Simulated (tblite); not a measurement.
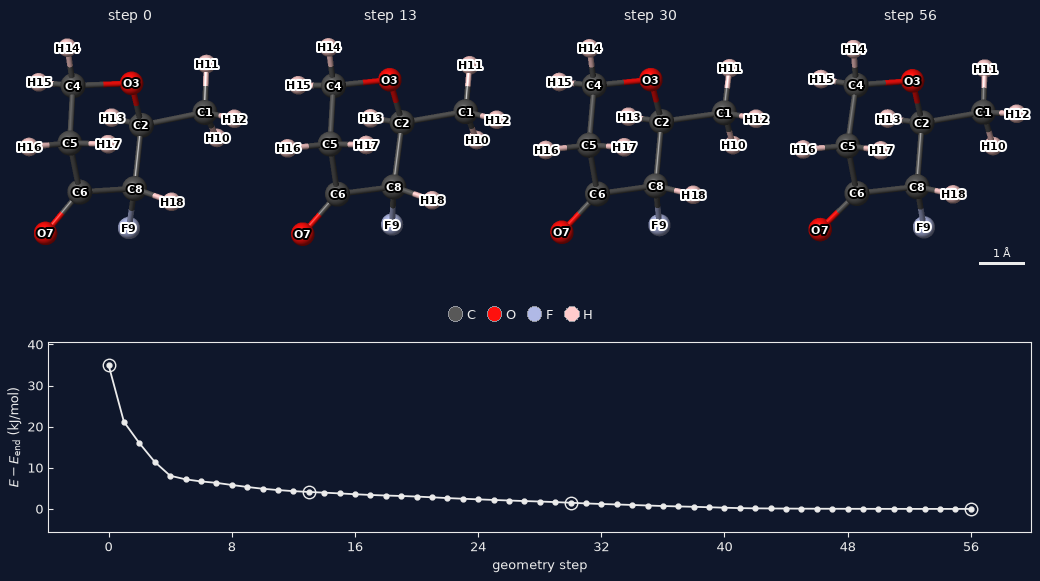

Frames of a relaxation of C$_{6}$H$_{9}$FO$_{2}$, marked on the history of the run. Style: ball-and-stick. Shown from a free direction.

These are results of tblite, GFN2-xTB geometry optimisation, gas phase, not measurements. 

Q: Describe the path.

A: After 56 geometry steps the energy has fallen by 35.0 kJ/mol. The atom that moves furthest after the best rigid fit is F9 (0.38 Å). Largest moves by element: F 0.38 Å, H 0.34 Å, O 0.33 Å, C 0.15 Å. Near-neighbour distances that change, for instance: C2–C8 1.503 → 1.553 Å, C2–H13 1.071 → 1.103 Å, C1–H11 1.114 → 1.086 Å, C5–C6 1.489 → 1.510 Å. Bond angles that change, for instance: C5–C6–C8 117.4° → 110.9°, O3–C4–C5 105.2° → 111.3°, H10–C1–H12 114.7° → 109.6°. Cost: 0.56 s on 1 thread of Arm Neoverse N1, on a shared host. From step 0 to 13: F9 moves most (0.11 Å), energy −30.9 kJ/mol. From step 13 to 30: F9 moves most (0.18 Å), energy −2.63 kJ/mol. From step 30 to 56: H11 moves most (0.16 Å), energy −1.50 kJ/mol.

| step | E − E(0), kJ/mol |
| --- | --- |
| 0 | 0.00 |
| 1 | -13.87 |
| 2 | -19.04 |
| 3 | -23.61 |
| 4 | -26.97 |
| 5 | -27.85 |
| 6 | -28.36 |
| 7 | -28.70 |
| 8 | -29.22 |
| 9 | -29.70 |
| 10 | -30.14 |
| 12 | -30.72 |
| 15 | -31.27 |
| 17 | -31.65 |
| 20 | -32.04 |
| 22 | -32.41 |
| 25 | -32.86 |
| 27 | -33.13 |
| 29 | -33.38 |
| 32 | -33.85 |
| 34 | -34.08 |
| 37 | -34.44 |
| 39 | -34.64 |
| 41 | -34.85 |
| 44 | -34.96 |
| 46 | -35.00 |
| 49 | -35.03 |
| 51 | -35.04 |
| 54 | -35.04 |
| 56 | -35.05 |
